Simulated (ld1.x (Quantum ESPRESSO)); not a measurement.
# A PAW potential for Nd, from input to tests

Aim: build the potential from the settings below, then test how well it stands in for the atom: other configurations, scattering, ghost states and the plane-wave cutoff that it needs.

The numbers are computed with ld1.x (Quantum ESPRESSO) 7.5 (PBE, scalar-relativistic, spin-unpolarised reference atom).

## (1) Settings

Typed settings, in words:

```
element                 : neodymium (Nd, Z = 60)
type                    : PAW
frozen core             : [Kr] 4d10
valence charge          : 14
reference configuration : 4f4 5s2 5p6 5d0 6s1.75 6p0.25
partial waves           : 5s (bound): rcut 2.10, rcutus 2.50 bohr; 6s (bound): rcut 2.10, rcutus 2.50 bohr; 5p (bound): rcut 2.25, rcutus 3.05 bohr; 6p (bound): rcut 2.25, rcutus 3.05 bohr; 5d (bound, empty): rcut 2.55, rcutus 3.55 bohr; 5d channel at 3 Ry: rcut 2.55, rcutus 3.55 bohr; 4f (bound): rcut 1.00, rcutus 1.20 bohr; 4f channel at 1.05 Ry: rcut 1.00, rcutus 1.20 bohr
local potential         : all-electron potential smoothed inside 2.20 bohr (lloc = -1)
core correction         : not asked for
augmentation charge     : BESSEL, radius 1.00 bohr
```

## (2) Generation

Nd.in

```
 &input
   title='Nd', zed=60., rel=1, dft='PBE', iswitch=3,
   config='[Xe] 4f4 5d0 6s1.75 6p0.25',
   nld=4, rlderiv=3.85, eminld=-5.0, emaxld=5.0, deld=0.02
 /
 &inputp
   pseudotype=3, lpaw=.true., tm=.true., lloc=-1, rcloc=2.20,
   nlcc=.false.,
   which_augfun='BESSEL', rmatch_augfun=1.00,
   file_pseudopw='Nd.UPF', file_wfcaegen='ae.wfc', file_wfcncgen='nc.wfc', file_beta='beta', file_chi='chi', file_wfcusgen='us.wfc'
 /
8
5S  1  0   2.00   0.00  2.10  2.50  0.0
6S  2  0   1.75   0.00  2.10  2.50  0.0
5P  2  1   6.00   0.00  2.25  3.05  0.0
6P  3  1   0.25   0.00  2.25  3.05  0.0
5D  3  2   0.00   0.00  2.55  3.55  0.0
5D  3  2   0.00   3.00  2.55  3.55  0.0
4F  4  3   4.00   0.00  1.00  1.20  0.0
4F  4  3   0.00   1.05  1.00  1.20  0.0
 &test
   configts(1)='4f4 5s2 5p6 5d0 6s1.75 6p0.25'
 /
```

Command:

```bash
$ ld1.x < Nd.in > Nd.out
```

What the program wrote to Nd.out (without the banner and most projector matrices):

```text
     Program LD1 v.7.5
     --------------------------- All-electron run ----------------------------

     Nd
     scalar relativistic calculation

     atomic number is 60.00
     dft =PBE   lsd =0 sic =0 latt =0  beta=0.20 tr2=1.0E-14
     Exchange-correlation= PBE
                           (   1   4   3   4   0   0   0)
     mesh =1257 r(mesh) = 100.04854 a.u. xmin = -7.00 dx = 0.01250
     1 Ry =  13.60569312 eV, c = 137.03599908

     n l     nl                  e(Ry)          e(Ha)          e(eV)
     1 0     1S 1( 2.00)     -3190.1415     -1595.0707    -43404.0857
     2 0     2S 1( 2.00)      -516.0007      -258.0003     -7020.5466
     2 1     2P 1( 6.00)      -461.2522      -230.6261     -6275.6553
     3 0     3S 1( 2.00)      -111.9655       -55.9828     -1523.3686
     3 1     3P 1( 6.00)       -94.7021       -47.3510     -1288.4871
     4 0     4S 1( 2.00)       -22.2836       -11.1418      -303.1837
     4 1     4P 1( 6.00)       -16.6306        -8.3153      -226.2715
     3 2     3D 1(10.00)       -70.7633       -35.3816      -962.7836
     5 0     5S 1( 2.00)        -2.9974        -1.4987       -40.7813
     5 1     5P 1( 6.00)        -1.6467        -0.8233       -22.4042
     4 2     4D 1(10.00)        -8.5977        -4.2988      -116.9774
     4 3     4F 1( 4.00)        -0.1511        -0.0756        -2.0564
     5 2     5D 1( 0.00)        -0.1585        -0.0792        -2.1565
     6 0     6S 1( 1.75)        -0.2705        -0.1352        -3.6797
     6 1     6P 1( 0.25)        -0.1015        -0.0508        -1.3813

     final scf error:  6.4E-15 reached in  38 iterations

     Etot =  -19247.934167 Ry,   -9623.967084 Ha, -261881.485531 eV

     Ekin =   20487.078427 Ry,   10243.539213 Ha,  278740.902058 eV
     Encl =  -46747.962959 Ry,  -23373.981480 Ha, -636038.438149 eV
     Eh   =    7457.188694 Ry,    3728.594347 Ha,  101460.220926 eV
     Exc  =    -444.238328 Ry,    -222.119164 Ha,   -6044.170366 eV

     normalization and overlap integrals

     s(1S/1S) =  1.000000  <r> =   0.0236  <r2> =    0.0008  r(max) =   0.0151
     s(2S/2S) =  1.000000  <r> =   0.1010  <r2> =    0.0120  r(max) =   0.0857
     s(2P/2P) =  1.000000  <r> =   0.0888  <r2> =    0.0096  r(max) =   0.0693
     s(3S/3S) =  1.000000  <r> =   0.2663  <r2> =    0.0810  r(max) =   0.2449
     s(3P/3P) =  1.000000  <r> =   0.2645  <r2> =    0.0811  r(max) =   0.2389
     s(4S/4S) =  1.000000  <r> =   0.6073  <r2> =    0.4161  r(max) =   0.5659
     s(4P/4P) =  1.000000  <r> =   0.6431  <r2> =    0.4703  r(max) =   0.5875
     s(3D/3D) =  1.000000  <r> =   0.2417  <r2> =    0.0688  r(max) =   0.1956
     s(5S/5S) =  1.000000  <r> =   1.4729  <r2> =    2.4405  r(max) =   1.3240
     s(5P/5P) =  1.000000  <r> =   1.7280  <r2> =    3.3950  r(max) =   1.5003
     s(4D/4D) =  1.000000  <r> =   0.7070  <r2> =    0.5802  r(max) =   0.6176
     s(4F/4F) =  1.000001  <r> =   1.1262  <r2> =    1.8233  r(max) =   0.6657
     s(5D/5D) =  1.000000  <r> =   3.2714  <r2> =   13.3089  r(max) =   2.2104
     s(6S/6S) =  1.000000  <r> =   4.4138  <r2> =   22.1058  r(max) =   3.7835
     s(6P/6P) =  1.000000  <r> =   6.0988  <r2> =   42.7156  r(max) =   5.0438

     ------------------------ End of All-electron run ------------------------

     --------------------- Generating PAW atomic setup --------------------

      Generating local potential from pseudized AE potential:
      Matching radius rcloc =   2.2000

      Local pseudo, rcloc= 2.183 Estimated cut-off energy=     5.26 Ry

      Computing core charge for PAW:

       r > 0.99 : true rho core
       r < 0.99 : rho core = a sin(br)/r    a=  22.66  b=   2.71

      Integrated core pseudo-charge :  10.72
      Wfc-us  5S rcutus= 2.474  Estimated cut-off energy=     9.13 Ry
      Wfc-us  6S rcutus= 2.474  Estimated cut-off energy=    18.49 Ry
      Wfc-us  5P rcutus= 3.021  Estimated cut-off energy=     9.52 Ry
      Wfc-us  6P rcutus= 3.021  Estimated cut-off energy=    17.81 Ry
      Wfc-us  5D rcutus= 3.510  Estimated cut-off energy=     9.30 Ry
      Wfc-us  5D rcutus= 3.510  Estimated cut-off energy=    11.13 Ry
      Wfc-us  4F rcutus= 1.198  Estimated cut-off energy=   108.98 Ry
      Wfc-us  4F rcutus= 1.198  Estimated cut-off energy=   118.07 Ry

     Required augmentation: BESSEL   radius:    1.000000
     Suggested rho cutoff for augmentation: 152.86 Ry

     Estimated PAW energy = -536.921580 Ryd

     The PAW screened D coefficients
     4.64212     2.78839     0.00000     0.00000     0.00000     0.00000
     0.00000     0.00000
     2.78839     1.38764     0.00000     0.00000     0.00000     0.00000
     0.00000     0.00000
     0.00000     0.00000    -0.22444     0.73437     0.00000     0.00000
     0.00000     0.00000
     0.00000     0.00000     0.73437     0.47237     0.00000     0.00000
     0.00000     0.00000
     0.00000     0.00000     0.00000     0.00000    -0.02030     0.04885
     0.00000     0.00000
     0.00000     0.00000     0.00000     0.00000     0.04885     0.41758
     0.00000     0.00000
     0.00000     0.00000     0.00000     0.00000     0.00000     0.00000
    -5.38052    -3.11396
     0.00000     0.00000     0.00000     0.00000     0.00000     0.00000
    -3.11396    -1.81561

     The PAW descreened D coefficients (US)
    -0.72940    -1.58418     0.00000     0.00000     0.00000     0.00000
     0.00000     0.00000
    -1.58418    -1.24121     0.00000     0.00000     0.00000     0.00000
     0.00000     0.00000
     0.00000     0.00000     5.00307    -2.01629     0.00000     0.00000
     0.00000     0.00000
     0.00000     0.00000    -2.01629    -2.56734     0.00000     0.00000
     0.00000     0.00000
     0.00000     0.00000     0.00000     0.00000     2.61135     3.18574
     0.00000     0.00000
     0.00000     0.00000     0.00000     0.00000     3.18574     1.59331
     0.00000     0.00000
     0.00000     0.00000     0.00000     0.00000     0.00000     0.00000
    -0.23003     0.28484
     0.00000     0.00000     0.00000     0.00000     0.00000     0.00000
     0.28484     0.46131

     ------------------- End of pseudopotential generation -------------------

     [... the all-electron block is printed once more ...]


     Computing logarithmic derivative in   3.85521
     Computing logarithmic derivative in   3.85521
     Computing the partial wave expansion
     R is outside the sphere for l=    0 j= 0.00
     R is outside the sphere for l=    0 j= 0.00
     R is outside the sphere for l=    1 j= 0.00
     R is outside the sphere for l=    1 j= 0.00
     R is outside the sphere for l=    2 j= 0.00
     R is outside the sphere for l=    2 j= 0.00
     R is outside the sphere for l=    3 j= 0.00
     R is outside the sphere for l=    3 j= 0.00

     ---------------------- Testing the pseudopotential ----------------------

     Nd
     scalar relativistic calculation

     atomic number is 60.00   valence charge is 14.00
     dft = SLA  PW   PBX  PBC   lsd =0 sic =0 latt =0  beta=0.20 tr2=1.0E-14
     mesh =1257 r(mesh) = 100.04854 xmin = -7.00 dx = 0.01250

     n l     nl             e AE (Ry)        e PS (Ry)    De AE-PS (Ry)
     4 3     4F   1( 4.00)       -0.15115       -0.15093       -0.00022
     1 0     5S   1( 2.00)       -2.99737       -2.99734       -0.00003
     2 1     5P   1( 6.00)       -1.64668       -1.64657       -0.00010
     3 2     5D   1( 0.00)       -0.15850       -0.15848       -0.00002
     2 0     6S   1( 1.75)       -0.27045       -0.27049        0.00003
     3 1     6P   1( 0.25)       -0.10152       -0.10156        0.00004

     eps = 4.2E-15  iter = 16

     Etot =  -19247.934167 Ry,   -9623.967084 Ha, -261881.485531 eV
     Etotps =  -536.921576 Ry,    -268.460788 Ha,   -7305.190190 eV

     Ekin =     221.086583 Ry,     110.543291 Ha,    3008.036202 eV
     Encl =    -414.728405 Ry,    -207.364202 Ha,   -5642.667403 eV
     Ehrt =     100.959190 Ry,      50.479595 Ha,    1373.619754 eV
     Ecxc =    -444.238944 Ry,    -222.119472 Ha,   -6044.178743 eV

     ---------------------- End of pseudopotential test ----------------------
```

Wall time 4.5 s (1 thread, shared host). This counts the later configuration tests of the new file too.

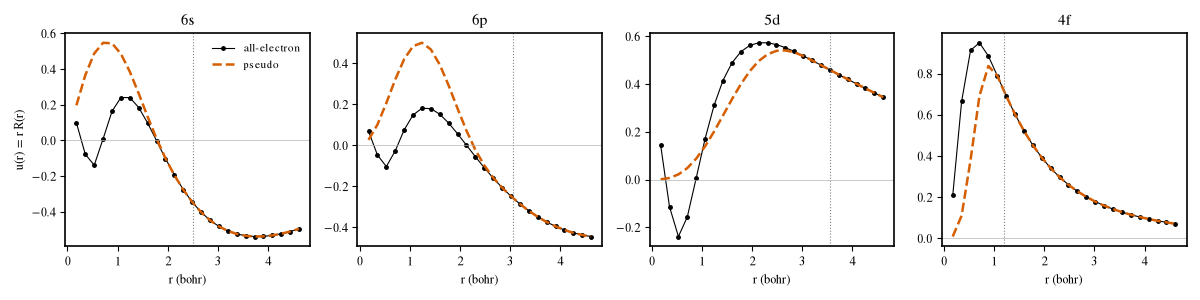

All-electron and pseudo partial waves (6s, 6p, 5d, 4f), with the matching radii dotted. The curves join 26 sampled radii, too few to resolve the innermost nodes.

## (3) Configuration tests

Nd.test.in

```
 &input
   title='Nd', zed=60., rel=1, dft='PBE', iswitch=2,
   config='[Xe] 4f4 5d0 6s1.75 6p0.25'
 /
 &test
   file_pseudo='Nd.UPF', nconf=8,
   configts(1)='4f4 5s2 5p6 5d0 6s1.75 6p0.25',
   configts(2)='4f4 5s2 5p6 5d0 6s2 6p0',
   configts(3)='4f4 5s2 5p6 5d0 6s1 6p0',
   configts(4)='4f4 5s2 5p6 5d0 6s0 6p0',
   configts(5)='4f4 5s1 5p6 5d0 6s2 6p0',
   configts(6)='4f4 5s2 5p6 5d0 6s1.5 6p0',
   configts(7)='4f4 5s2 5p6 5d0 6s0 6p2',
   configts(8)='4f3 5s2 5p6 5d0 6s2 6p0'
 /
```

Command:

```bash
$ ld1.x < Nd.test.in > Nd.test.out
```

Nd.test.out, the pseudopotential blocks:

```text
     ---------------------- Testing the pseudopotential ----------------------

     Nd
     scalar relativistic calculation

     atomic number is 60.00   valence charge is 14.00
     dft =SLA  PW   PBX  PBC   lsd =0 sic =0 latt =0  beta=0.20 tr2=1.0E-14
     mesh =1257 r(mesh) = 100.04854 xmin = -7.00 dx = 0.01250

     n l     nl             e AE (Ry)        e PS (Ry)    De AE-PS (Ry)
     4 3     4F   1( 4.00)       -0.15115       -0.15093       -0.00022
     1 0     5S   1( 2.00)       -2.99737       -2.99734       -0.00003
     2 1     5P   1( 6.00)       -1.64668       -1.64657       -0.00010
     3 2     5D   1( 0.00)       -0.15850       -0.15848       -0.00002
     2 0     6S   1( 1.75)       -0.27045       -0.27049        0.00003
     3 1     6P   1( 0.25)       -0.10152       -0.10156        0.00004

     eps = 4.3E-15  iter = 16

     Etot =  -19247.934167 Ry,   -9623.967084 Ha, -261881.485531 eV
     Etotps =  -536.921576 Ry,    -268.460788 Ha,   -7305.190191 eV

     Ekin =     221.086583 Ry,     110.543291 Ha,    3008.036201 eV
     Encl =    -414.728405 Ry,    -207.364202 Ha,   -5642.667403 eV
     Ehrt =     100.959190 Ry,      50.479595 Ha,    1373.619754 eV
     Ecxc =    -444.238944 Ry,    -222.119472 Ha,   -6044.178743 eV

     ---------------------- End of pseudopotential test ----------------------

     ---------------------- Testing the pseudopotential ----------------------

     Nd
     scalar relativistic calculation

     atomic number is 60.00   valence charge is 14.00
     dft =SLA  PW   PBX  PBC   lsd =0 sic =0 latt =0  beta=0.20 tr2=1.0E-14
     mesh =1257 r(mesh) = 100.04854 xmin = -7.00 dx = 0.01250

     n l     nl             e AE (Ry)        e PS (Ry)    De AE-PS (Ry)
     4 3     4F   1( 4.00)       -0.12871       -0.13296        0.00425
     1 0     5S   1( 2.00)       -2.97396       -2.97511        0.00115
     2 1     5P   1( 6.00)       -1.62347       -1.62575        0.00228
     3 2     5D   1( 0.00)       -0.14092       -0.14167        0.00076
     2 0     6S   1( 2.00)       -0.25737       -0.25721       -0.00016
     3 1     6P   1( 0.00)       -0.09054       -0.09013       -0.00041

     eps = 6.1E-15  iter = 21

     Etot =  -19247.976098 Ry,   -9623.988049 Ha, -261882.056035 eV
     Etotps =  -536.963568 Ry,    -268.481784 Ha,   -7305.761526 eV
     dEtot_ae =      -0.041931 Ry
     dEtot_ps =      -0.041992 Ry,   Delta E=       0.000061 Ry

     Ekin =     220.796370 Ry,     110.398185 Ha,    3004.087653 eV
     Encl =    -414.746394 Ry,    -207.373197 Ha,   -5642.912157 eV
     Ehrt =     101.231829 Ry,      50.615915 Ha,    1377.329201 eV
     Ecxc =    -444.245373 Ry,    -222.122687 Ha,   -6044.266223 eV

     ---------------------- End of pseudopotential test ----------------------

     ---------------------- Testing the pseudopotential ----------------------

     Nd
     scalar relativistic calculation

     atomic number is 60.00   valence charge is 14.00
     dft =SLA  PW   PBX  PBC   lsd =0 sic =0 latt =0  beta=0.20 tr2=1.0E-14
     mesh =1257 r(mesh) = 100.04854 xmin = -7.00 dx = 0.01250

     n l     nl             e AE (Ry)        e PS (Ry)    De AE-PS (Ry)
     4 3     4F   1( 4.00)       -0.56207       -0.57467        0.01259  !
     1 0     5S   1( 2.00)       -3.41257       -3.41659        0.00402
     2 1     5P   1( 6.00)       -2.06109       -2.06766        0.00656  !
     3 2     5D   1( 0.00)       -0.53759       -0.54001        0.00242
     2 0     6S   1( 1.00)       -0.60255       -0.60189       -0.00067
     3 1     6P   1( 0.00)       -0.38499       -0.38305       -0.00195

     eps = 6.4E-15  iter = 23

     Etot =  -19247.549946 Ry,   -9623.774973 Ha, -261876.257938 eV
     Etotps =  -536.537711 Ry,    -268.268855 Ha,   -7299.967443 eV
     dEtot_ae =       0.384221 Ry
     dEtot_ps =       0.383865 Ry,   Delta E=       0.000356 Ry

     Ekin =     219.878543 Ry,     109.939272 Ha,    2991.599986 eV
     Encl =    -407.779785 Ry,    -203.889892 Ha,   -5548.126614 eV
     Ehrt =      95.326749 Ry,      47.663375 Ha,    1296.986499 eV
     Ecxc =    -443.963219 Ry,    -221.981609 Ha,   -6040.427314 eV

     ---------------------- End of pseudopotential test ----------------------

     ---------------------- Testing the pseudopotential ----------------------

     Nd
     scalar relativistic calculation

     atomic number is 60.00   valence charge is 14.00
     dft =SLA  PW   PBX  PBC   lsd =0 sic =0 latt =0  beta=0.20 tr2=1.0E-14
     mesh =1257 r(mesh) = 100.04854 xmin = -7.00 dx = 0.01250

     n l     nl             e AE (Ry)        e PS (Ry)    De AE-PS (Ry)
     4 3     4F   1( 4.00)       -1.07123       -1.08409        0.01286  !
     1 0     5S   1( 2.00)       -3.92700       -3.93180        0.00480
     2 1     5P   1( 6.00)       -2.57111       -2.57755        0.00644  !
     3 2     5D   1( 0.00)       -0.99726       -1.00010        0.00284
     2 0     6S   1( 0.00)       -0.98448       -0.98388       -0.00060
     3 1     6P   1( 0.00)       -0.70745       -0.70617       -0.00128

     eps = 1.4E-15  iter = 19

     Etot =  -19246.757139 Ry,   -9623.378569 Ha, -261865.471244 eV
     Etotps =  -535.745249 Ry,    -267.872625 Ha,   -7289.185450 eV
     dEtot_ae =       1.177028 Ry
     dEtot_ps =       1.176327 Ry,   Delta E=       0.000702 Ry

     Ekin =     219.110331 Ry,     109.555166 Ha,    2981.147927 eV
     Encl =    -400.094790 Ry,    -200.047395 Ha,   -5443.566929 eV
     Ehrt =      88.926813 Ry,      44.463406 Ha,    1209.910927 eV
     Ecxc =    -443.687603 Ry,    -221.843802 Ha,   -6036.677375 eV

     ---------------------- End of pseudopotential test ----------------------
```

4 tests gave no usable energy difference (4f4 5s1 5p6 5d0 6s2 6p0; 4f4 5s2 5p6 5d0 6s1.5 6p0; 4f4 5s2 5p6 5d0 6s0 6p2; 4f3 5s2 5p6 5d0 6s2 6p0); the test run stopped with "negative rho".

Energies count from the reference configuration 4f4 5s2 5p6 5d0 6s1.75 6p0.25; the error is all-electron less pseudo.

| valence configuration | charge | ΔE all-electron (eV) | error AE − PS (meV) |
| --- | --- | --- | --- |
| 4f4 5s2 5p6 5d0 6s2 6p0 | 0 | -0.571 | +0.8 |
| 4f4 5s2 5p6 5d0 6s1 6p0 | +1 | 5.228 | +4.8 |
| 4f4 5s2 5p6 5d0 6s0 6p0 | +2 | 16.014 | +9.6 |

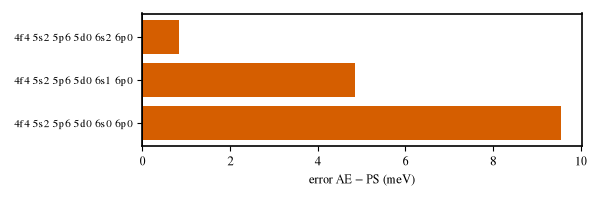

Error of the potential in each test configuration.

## (4) Scattering by logarithmic derivatives

Taken from the files of the generation run. The phase is arctan(r·u′/u) with u = r·R, unwrapped, with energies in Ry. A pole is an energy at which the radial function vanishes at the test radius. The pseudo phase is shifted by a multiple of π to meet the all-electron one at the reference energy. Levels narrower than the energy grid can be missing from the poles. Left out: p, where the overlap operator is not positive , so their phases aren't trusted. The last column is the largest difference on the grid between −1 and +1 Ry.

| channel | radius (bohr) | reference (Ry) | poles AE | poles PS | window around the reference with phases within 0.05 rad (Ry) | largest difference near zero (rad) |
| --- | --- | --- | --- | --- | --- | --- |
| s | 3.85 | -0.27 | -2.98, 0.84 | -2.98, 0.84 | below 2.7 | 0.000 |
| d | 3.85 | -0.16 | 0.16, 3.11 | 0.15, 3.11 | below 1.2 | 0.016 |
| f | 3.85 | -0.15 | -0.13, 2.01 | -0.13, 2.01 | the whole range | 0.000 |

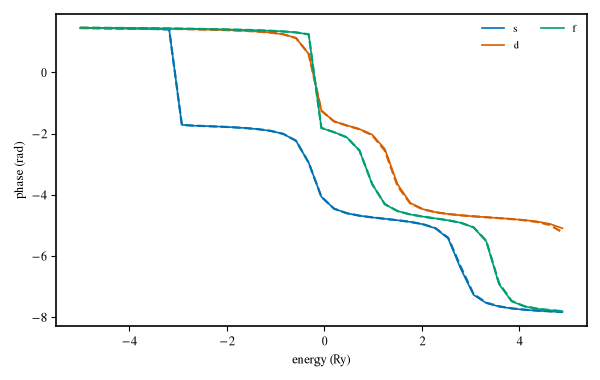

All-electron (solid) and pseudo (dashed) phases against energy.

## (5) Plane-wave convergence, by spherical Bessel functions

A separate test, outside the generator: the pseudo-atom's Hamiltonian at the reference potential is diagonalised in spherical Bessel functions j_l(qr) that vanish at 20 bohr, with q² up to the cutoff.

No cutoffs are read. The overlap operator is not positive in p (lowest eigenvalue -0.277), so the test is not defined there. The ghost test is not conclusive.

## (6) Results

| quantity | value |
| --- | --- |
| cutoffs | not determined |
| bound ghosts | not determined |
| largest test error (AE − PS) | +9.6 meV, for 4f4 5s2 5p6 5d0 6s0 6p0 (4 tests unsolved) |
| largest phase difference near zero energy, channels read | 0.016 rad |
| lowest eigenvalue of the overlap (Bessel basis) | -0.277 (p) |

In words: The overlap operator is not positive definite in p, so a plane-wave run would break down once the basis is large enough. By total energies transferability is good where solved: the largest error is 9.6 meV on 16.0 eV, for 4f4 5s2 5p6 5d0 6s0 6p0. The test run broke off, so later configurations gave nothing; the verdict rests on few tests. No cutoffs are read. Ghosts could not be judged. Near zero energy the phases of the channels with partial waves that could be evaluated agree within 0.016 rad. All of this concerns the isolated atom, not yet a solid.
